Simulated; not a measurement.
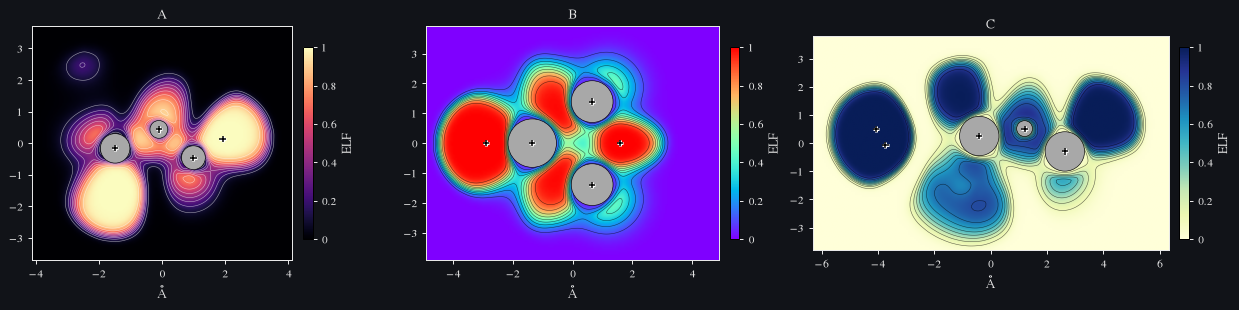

The ELF of 3 systems, each on a plane through atoms (crosses mark nuclei in the plane; grey discs cover the cores).

These are results of RKS PBE0-D4/def2-TZVPP, not measurements.

System 1: AlH6Si2 (charge +1), the plane of atoms Al2, Si3 and H8. Geometry: PBE0-D4/def2-TZVP.

```xyz
9

Si   -0.8852    0.4877   -0.9850
Al    0.2358    1.4649    0.9501
Si    0.8201   -0.8936    0.7214
H    -2.2597   -0.0627   -0.9248
H    -0.3208    0.5553   -2.3536
H     0.4432    2.7599    1.7910
H     2.0307   -1.3546    0.0016
H    -0.1604   -0.9865   -0.6383
H     0.0963   -1.9702    1.4376
```

System 2: CH7BOS, the plane of atoms B1, O6 and C7. A transition-state structure; geometry: PBE0-D4/def2-TZVP.

| atom | x (Å) | y (Å) | z (Å) |
| --- | --- | --- | --- |
| B | 0.2092 | -0.7296 | -0.7378 |
| S | 2.1060 | -0.7001 | 0.0612 |
| H | 0.2909 | -0.7424 | -1.9334 |
| H | -0.3425 | -1.6488 | -0.1916 |
| H | 1.1191 | 0.4126 | 0.3703 |
| O | -0.1401 | 0.6153 | -0.1521 |
| C | -1.2601 | 0.6769 | 0.7076 |
| H | 2.6934 | 0.0160 | -0.9123 |
| H | -1.1653 | -0.0288 | 1.5407 |
| H | -1.3407 | 1.6932 | 1.0961 |
| H | -2.1699 | 0.4355 | 0.1513 |

System 3: H6OSSi2···H2, the plane of atoms Si1, O3 and Si4. The reactant side of a reaction path; geometry: PBE0-D4/def2-TZVP.

```yaml
atoms:
  - { symbol: Si, position_ang: [0.2055, 0.4437, 0.4774] }
  - { symbol: S, position_ang: [0.8408, -1.5814, 0.6978] }
  - { symbol: O, position_ang: [-0.5726, 0.7055, -0.9317] }
  - { symbol: Si, position_ang: [-1.5218, -0.0609, -2.0314] }
  - { symbol: H, position_ang: [1.3674, 1.3583, 0.5117] }
  - { symbol: H, position_ang: [-0.7069, 0.6664, 1.6227] }
  - { symbol: H, position_ang: [1.9869, 0.0817, 3.2891] }
  - { symbol: H, position_ang: [2.0051, 0.7117, 3.6900] }
  - { symbol: H, position_ang: [1.8163, -1.4874, -0.2221] }
  - { symbol: H, position_ang: [-0.7276, -1.0684, -2.7788] }
  - { symbol: H, position_ang: [-2.6596, -0.7359, -1.3555] }
  - { symbol: H, position_ang: [-2.0336, 0.9666, -2.9693] }
```

Which map belongs to which system?

Answer. Panel A is system 2, CH7BOS: the plane holds B, O, C and H. C–O (1.41 Å): the ELF peaks at about 0.85 between the atoms; a polar covalent bond. Panel B is system 1, AlH6Si2: the plane holds Si, Al and H. Al–Si (2.44 Å): the ELF peaks at about 0.95 between the atoms: localised, covalent bonding. Panel C is system 3, H6OSSi2···H2: the plane holds Si, O and H. Si1···H7 (3.35 Å): the ELF dips to about 0 between them (a weak contact between the two molecules).

Timing: 3 timed runs behind this (PBE0-D4/def2-TZVPP; inputs of 9 to 12 atoms) took 3 to 5.5 s of wall time each, on 2 to 4 threads of various Arm Neoverse and Intel Xeon processors. Launch command of the longest: `dft run in.yaml --threads 2 --pin off --events-out ev --progress --plain --max-ram 4352MiB`. The hosts were shared, and the program was a development build.
